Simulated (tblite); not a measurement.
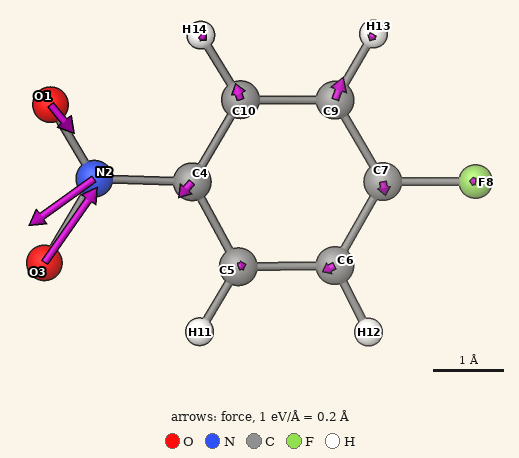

Starting geometry of C₆H₄FNO₂ with the computed forces as purple arrows. The picture is a ball-and-stick view, seen face on.

Theory: tblite, GFN2-xTB geometry optimisation, gas phase. 

### Is this structure relaxed? If not, where do the atoms go?

It isn't relaxed: the largest force vector, on O3, is 6.74 eV/Å. The final displacements follow the starting forces only in part (cosine between the two patterns 0.81). O3 moves most after the best rigid fit: 0.15 Å. By element the largest moves are O 0.15 Å, N 0.06 Å, F 0.05 Å, C 0.05 Å, H 0.04 Å. Near-neighbour distances that change, for instance: N2–O3 1.410 → 1.211 Å, O1–N2 1.245 → 1.211 Å, N2–C4 1.421 → 1.444 Å, C5–C6 1.401 → 1.380 Å. Among the angles between lasting bonds that change: O1–N2–O3 118.5° → 124.9°, O1–N2–C4 122.9° → 117.5°, C5–C6–H12 116.6° → 121.5°. After 19 geometry steps the energy has fallen by 0.991 eV.

Run time: the GFN2-xTB geometry optimisation behind this (14 atoms in its input) took 0.11 s (wall time) on one thread of Arm Neoverse V1, with a peak memory of 0.18 GiB. The host was shared with other jobs, which can slow a run.
